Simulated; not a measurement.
**H$_{2}$O···F$_{2}$ (SMILES O.FF): density, localisation and related maps**

```xyz
5

O    -0.1966    0.1690   -1.2314
H     0.6476    0.6026   -1.3760
H    -0.0468   -0.7531   -1.4523
F    -0.2273    0.0419    1.3393
F    -0.1769   -0.0603    2.7203
```

Geometry: PBE0-D4/def2-TZVP.

Method: RKS PBE0-D4/def2-TZVPPD.

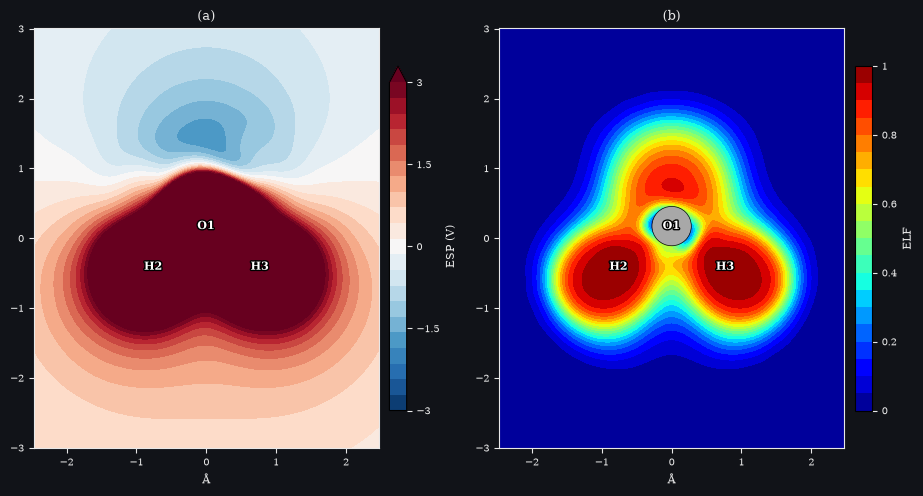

Figure 1. (a) electrostatic potential; (b) electron localisation function on the plane of atoms H2, O1 and H3. Grey discs cover the atomic cores in the ELF map.

Q: Interpret the plot.

A:
- Atoms in the plane: O and H.
- O–H (0.96 Å): the ELF climbs to about 1 towards the hydrogen, as it does in any bond to H; an ordinary covalent bond to hydrogen.
- The ELF also peaks beside O1, away from the bonds: lone-pair regions.
- Outside the dense part of the complex the potential is most negative (−1.7 V) near O1.

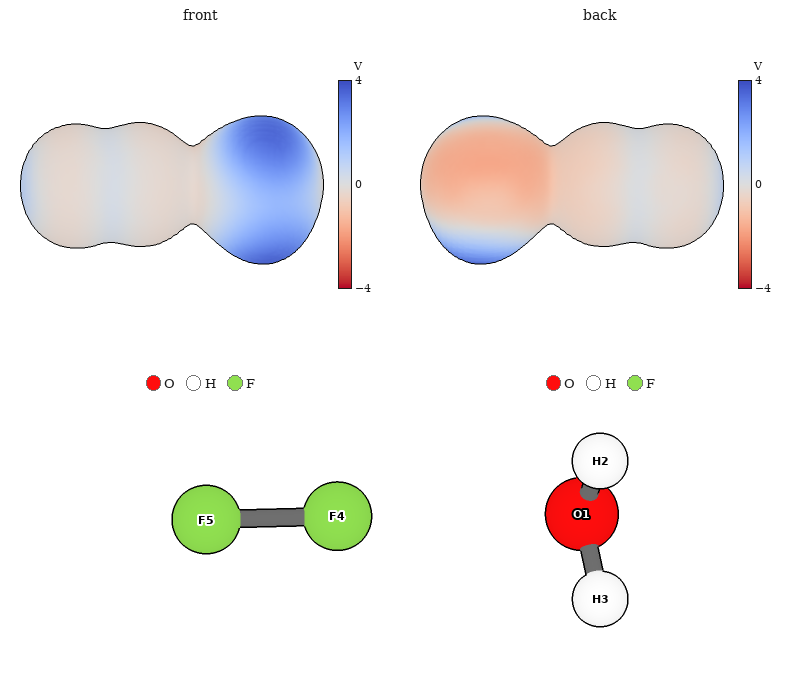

Figure 2. The electrostatic potential painted on the density surface at 0.004 e/bohr³, seen from the front and from behind; the colour scale runs from red (negative) to blue (positive). The bare structure is drawn below in the same view.

Q: Where is the surface potential most negative and most positive?

A: The most negative region (about −1.7 V, or −39 kcal/mol for a unit charge) lies over O1, the most positive (about +3.4 V, or +78 kcal/mol for a unit charge) over H2 and H3. O1 is a likely acceptor of a hydrogen bond.

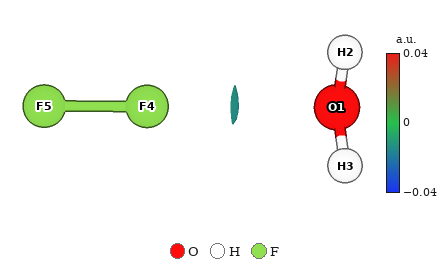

Figure 3. Non-covalent interaction (NCI) plot: the surface where the reduced density gradient is 0.4, for densities under 0.05 a.u., coloured by sign(λ₂)ρ; seen at a tilt.

Q: What holds or crowds the atoms apart from the covalent bonds?

A: Between F4 on one side and O1 on the other: a weakly attractive contact (blue-green).

Run time: the PBE0-D4/def2-TZVPPD run behind this (5 atoms in its input) took 1.2 s on 2 threads of Arm Neoverse V1. Launch command: `dft run in.yaml --threads 2 --pin off --events-out ev --progress --plain --max-ram 5222MiB`. The host was shared, and the program was a development build.
